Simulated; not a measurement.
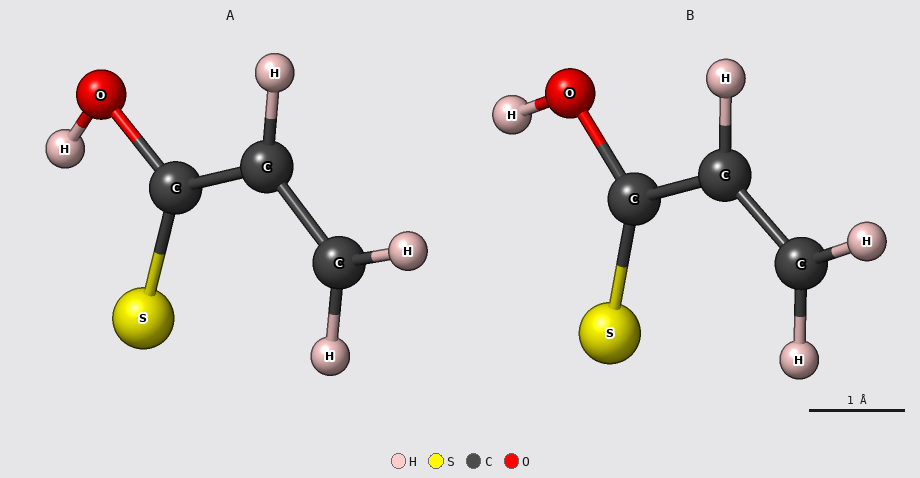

Two geometries of C₃H₄OS (started from a transition state, displaced along its imaginary mode), drawn at one scale. One is the start of a relaxation, the other its converged end. Style: ball-and-stick. Shown from a free direction.

Computed with an electronic-structure code, RKS PBE0-D4/def2-TZVP. Settings: force threshold 0.005 eV/Å; at most 200 steps.

### Which of the two is the end point?

Structure B is the relaxed one. The energy falls by 16.3 kcal/mol in 6 accepted moves (8 points after the start). The largest force component goes from 4.6 to 0.0017 eV/Å. The line search rejected the trial steps at points 3, 6 of the run, counted from 0. The atom that moves furthest after the best rigid fit is an H atom (0.38 Å). Largest moves by element: H 0.38 Å, S 0.17 Å, O 0.14 Å, C 0.13 Å. Some distances before and after: H–S 1.976 → 2.531 Å, H–O 0.909 → 0.969 Å, C–S 1.650 → 1.633 Å, C–C 1.335 → 1.328 Å. Bond angles that change, for instance: H–O–C 90.5° → 106.9°, S–C–O 108.3° → 122.4°, C–C–O 121.7° → 110.5°. The run took roughly 50 core-seconds on a shared host.
